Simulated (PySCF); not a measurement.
# Atomic calculation, with input and output: He

- system: He, configuration 1s1 2p1, multiplicity 1.
- method: unrestricted HF, def2-TZVPPD, non-relativistic, point nucleus (PySCF)

**Input**
```python
from pyscf import gto, scf, dft, mp, cc
import basis_set_exchange as bse
mol = gto.M(atom="He 0 0 0", charge=0, spin=0, symmetry="D2h",
            basis=gto.basis.parse(bse.get_basis("def2-TZVPPD", elements=["He"], fmt="nwchem")))
mf = scf.UHF(mol)
mf.irrep_nelec = {'Ag': (0, 1), 'B2u': (1, 0)}
mf.kernel()
```

The script is an equivalent of what the driver set up; the driver started from orbitals of its own, so the log can be shorter than this script's would be, and it computed the properties (radii, ⟨L²⟩, response) afterwards. It held the occupations shell by shell, which the script's counts by irreducible representation don't always enforce.

Hardware: 1 CPU thread, shared host.

**The program's output (extracts)**
```
damping factor = 0
level_shift factor = 0
DIIS = <class 'pyscf.scf.diis.CDIIS'>
diis_start_cycle = 1
diis_space = 10
diis_damp = 0
SCF conv_tol = 1e-09
SCF conv_tol_grad = None
number electrons alpha = 1  beta = 1
cycle= 1 E= -1.99020726424948  delta_E= -4.45e-05  |g|= 0.00221  |ddm|= 0.00233
cycle= 2 E= -1.99020800746503  delta_E= -7.43e-07  |g|= 0.000288  |ddm|= 0.000324
cycle= 3 E= -1.99020802092032  delta_E= -1.35e-08  |g|= 6.04e-06  |ddm|= 6.73e-05
cycle= 4 E= -1.99020802094731  delta_E= -2.7e-11  |g|= 3.14e-07  |ddm|= 1.01e-05
converged SCF energy = -1.99020802094731  <S^2> = 1  2S+1 = 2.236068
```

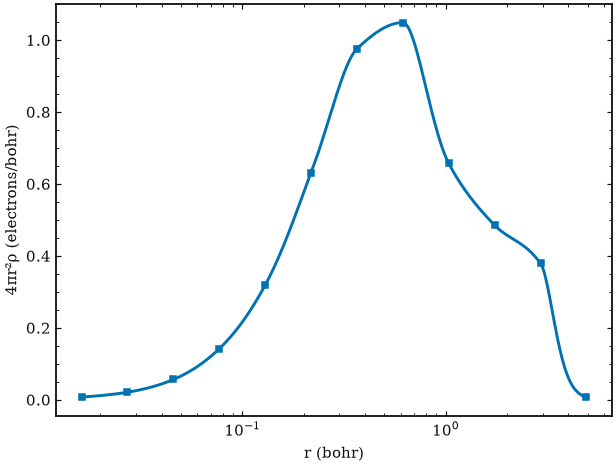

Fig. 1: Spherically averaged radial density 4πr²ρ of the mean field; markers are the stored points, which are sparse, and the line is a monotone interpolation between them. The largest stored value is 1.05 electrons/bohr at r = 0.62 bohr. Root-mean-square radii of the shells: 1s 0.879, 2p 2.54 bohr. That of 2p is set by the basis, since the level lies above zero.

**Summary**

```tsv
quantity	value
outcome	converged; a filled orbital lies above zero
total energy	−1.990208 hartree
kinetic energy	2.462906 hartree
−E/T (1 by the virial theorem at the basis-set limit)	0.8081
⟨S²⟩	1.000
⟨L²⟩	2.00
SCF iterations	4
```

**Remarks**

The highest filled orbital (2p, 0.211 eV) lies above zero. In Hartree–Fock a filled orbital of a neutral or positive species feels an attractive Coulomb tail and is bound, so this shows that the basis lacks functions of the right size for that shell. Its level and radius, and the total energy, are faults of the basis and not properties of the atom. The driver held the occupations shell by shell, and empty s levels lie below the filled 2p. This is not the ground configuration of the species. ⟨S²⟩ is 1.00 where a pure state of this multiplicity has 0.00, so the determinant is spin-contaminated.
